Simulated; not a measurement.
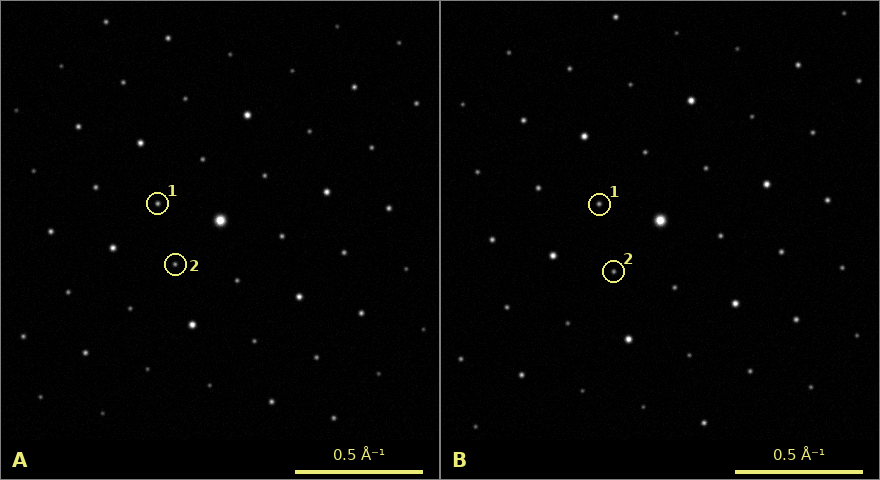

Kinematic electron diffraction patterns (120 kV, B = 0.5 Å², same scale) along [100] of the run's own cell, for the start and the end of one relaxation of Bi2Sb with DFT PBE, scalar-relativistic, plane waves, PAW. k mesh 6×6×8. The start is a generated model structure, and the relaxation ends in the nearest stationary point of its symmetry, not necessarily the ground state. Spot 1 is 0 -2 0 and spot 2 is 0 -1 -1 in both.

Start structure:

```
CELL_PARAMETERS angstrom
6.02889 0.00000 0.00000
0.00000 7.90447 0.00000
0.00000 0.00000 4.67950
ATOMIC_POSITIONS crystal
Sb 0.00000 0.00000 0.00000
Sb 0.50000 0.50000 0.50000
Bi 0.18651 0.37380 0.00000
Bi 0.81349 0.62620 0.00000
Bi 0.68651 0.12620 0.50000
Bi 0.31349 0.87380 0.50000
```

Which pattern belongs to the start structure, and which to the relaxed one?

Answer. A is the start: its cell gives d(1) = 3.952 Å, d(2) = 4.027 Å and an angle of 59.4°. B is the relaxed structure, with d(1) = 4.036 Å (+2.1 %), d(2) = 3.665 Å (-9.0 %) and 63.0°.

What did the relaxation do to the structure and the energy?

Answer. The volume changed by -3.4 % to 35.90 Å³ an atom; with the mean shift removed, the atoms moved by up to 0.11 Å relative to the cell; the space group stayed Pnnm (No. 58); the free energy fell by 8.2 meV an atom. Relaxed cell: a = 6.487 Å, b = 8.073 Å, c = 4.113 Å, α = 90.00°, β = 90.00°, γ = 90.00°.

The PBE cell relaxation behind this (6 atoms in its input) took 9.9 min (wall time) on one thread of Arm Neoverse V2, with a peak memory of 0.89 GiB. The command was `dft run input.yaml --threads 1 --pin off --max-ram 2560MiB --backend cpu --events-out ev --progress --plain --runs-dir out`. The host was shared, and the program was a development build.
